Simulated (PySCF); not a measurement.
## NMR shielding calculation of C₅H₃NO

C₅H₃NO, SMILES N#CC1=CCC1=O, computed with GIAO OPBE/def2-SVP NMR shielding, non-relativistic, gas phase (PySCF 2.14.0).

The geometry comes from this level: GFN2-xTB. It belongs to a series of runs on one base structure; here: OPBE/def2-SVP; grid level 3. Figures and captions count atoms from 1; the log counts them from 0 in places.

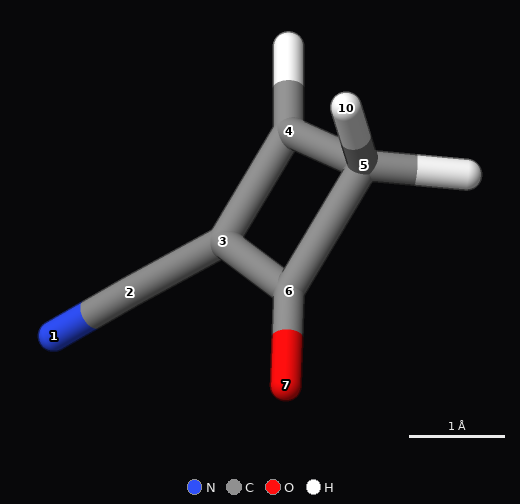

The structure (stick view, seen at a tilt; atoms are numbered from 1 in the order of the input).

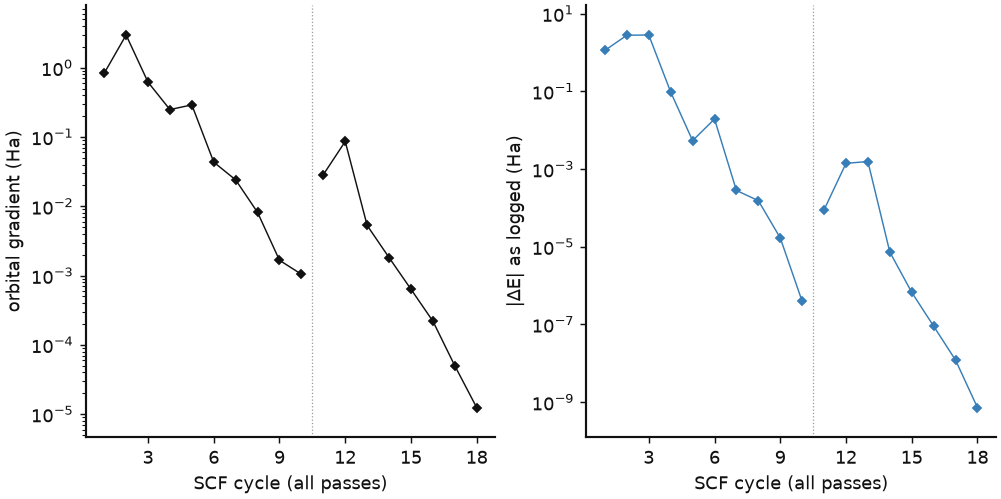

Convergence of the self-consistent field: orbital gradient and size of the energy change against the SCF cycle. The dotted line marks the change from a coarse to the final integration grid. The first 10 cycles use a coarse grid, the final grid takes over at cycle 11, and the field converges after 18 cycles in all.

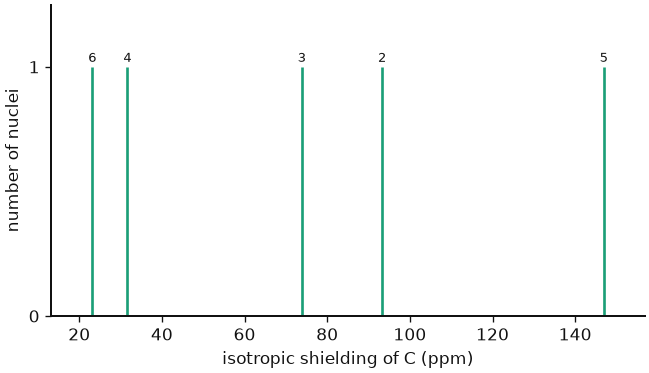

Isotropic shieldings of the carbon nuclei in this fixed geometry, labelled by atom number; shielding grows to the right, so chemical shift grows to the left. The least shielded is C6 (23.2 ppm), the most shielded C5 (146.9 ppm).

The input and output of the run follow.

Input file
```
{"job": {"kind": "nmr", "xc": "OPBE", "basis": "def2-SVP", "pop": false, "grid": 3}, "charge": 0, "multiplicity": 1}
N      3.266037     0.503884     0.152761
C      2.134227     0.317663     0.131134
C      0.752383     0.102707     0.070277
C     -0.178830    -0.392001     0.914026
C     -1.340426    -0.222484    -0.029284
C     -0.277933     0.343969    -0.992947
O     -0.286669     0.781566    -2.098009
H     -0.130314    -0.778190     1.915552
H     -1.822403    -1.140791    -0.364185
H     -2.107189     0.488331     0.278147
```

The first line tells a small driver script what to run in PySCF; the rest is the geometry in Å.

Run as:
```bash
OMP_NUM_THREADS=1 python <driver script> task.json out
```

What the program printed
```
coarse grid: 9440 points
cycle   1  E = -321.6777185631  dE =  1.135e+00  |g| = 8.311e-01  |ddm| = 4.155e+00
cycle   2  E = -318.8924177706  dE =  2.785e+00  |g| = 2.967e+00  |ddm| = 4.515e+00
cycle   3  E = -321.7184441911  dE = -2.826e+00  |g| = 6.190e-01  |ddm| = 4.169e+00
cycle   4  E = -321.8146696061  dE = -9.623e-02  |g| = 2.488e-01  |ddm| = 1.027e+00
cycle   5  E = -321.8092911998  dE =  5.378e-03  |g| = 2.907e-01  |ddm| = 4.704e-01
cycle   6  E = -321.8286873018  dE = -1.940e-02  |g| = 4.337e-02  |ddm| = 2.876e-01
cycle   7  E = -321.8289685824  dE = -2.813e-04  |g| = 2.404e-02  |ddm| = 6.744e-02
cycle   8  E = -321.8291220309  dE = -1.534e-04  |g| = 8.157e-03  |ddm| = 3.359e-02
cycle   9  E = -321.8291389231  dE = -1.689e-05  |g| = 1.663e-03  |ddm| = 1.187e-02
cycle  10  E = -321.8291393151  dE = -3.920e-07  |g| = 1.045e-03  |ddm| = 3.332e-03
final grid: 128000 points
cycle  11  E = -321.8646538627  dE =  8.929e-05  |g| = 2.862e-02  |ddm| = 9.302e-02
cycle  12  E = -321.8632517456  dE =  1.402e-03  |g| = 8.629e-02  |ddm| = 1.284e-01
cycle  13  E = -321.8648123226  dE = -1.561e-03  |g| = 5.289e-03  |ddm| = 1.019e-01
cycle  14  E = -321.8648196101  dE = -7.288e-06  |g| = 1.819e-03  |ddm| = 6.421e-03
cycle  15  E = -321.8648202795  dE = -6.693e-07  |g| = 6.355e-04  |ddm| = 1.874e-03
cycle  16  E = -321.8648203696  dE = -9.013e-08  |g| = 2.200e-04  |ddm| = 8.956e-04
cycle  17  E = -321.8648203816  dE = -1.202e-08  |g| = 4.996e-05  |ddm| = 3.244e-04
cycle  18  E = -321.8648203823  dE = -7.205e-10  |g| = 1.243e-05  |ddm| = 9.684e-05
converged SCF energy = -321.8648203823

GIAO shielding tensors (ppm)
atom      isotropic    diamagn.    paramagn.     s11        s22        s33       span
  0 N      -27.435     325.737    -353.172   -155.932   -155.722    229.347    385.279
  1 C       93.263     272.657    -179.394     -3.463      0.138    283.115    286.578
  2 C       73.835     267.338    -193.503      5.201     81.699    134.605    129.404
  3 C       31.653     246.988    -215.335    -85.977      6.091    174.844    260.821
  4 C      146.910     258.947    -112.037    116.248    156.726    167.757     51.509
  5 C       23.151     249.452    -226.301    -52.124     24.910     96.668    148.792
  6 O     -209.580     392.276    -601.856   -687.790   -260.463    319.512   1007.302
  7 H       23.388      32.716      -9.328     18.095     25.781     26.287      8.192
  8 H       28.592      29.643      -1.051     26.445     27.222     32.109      5.664
  9 H       28.597      29.640      -1.044     26.440     27.231     32.119      5.679
```

Summary

| quantity | value |
| --- | --- |
| outcome | converged |
| total energy | −321.864820 hartree |
| HOMO | −6.49 eV |
| LUMO | −3.43 eV |
| dipole moment | 4.90 D |
| isotropic shielding, N | −27.4 ppm |
| isotropic shielding, C | 23.2 to 146.9 ppm |
| isotropic shielding, O | −209.6 ppm |
| isotropic shielding, H | 23.4 to 28.6 ppm |
| hardware | 1 CPU thread, shared host |
| wall time | 11 s |
| peak memory | 0.49 GiB |

Settings chosen away from the usual ones: OPBE/def2-SVP; grid level 3.

Hardware: one thread of Arm Neoverse V2. The machine was shared with other jobs.
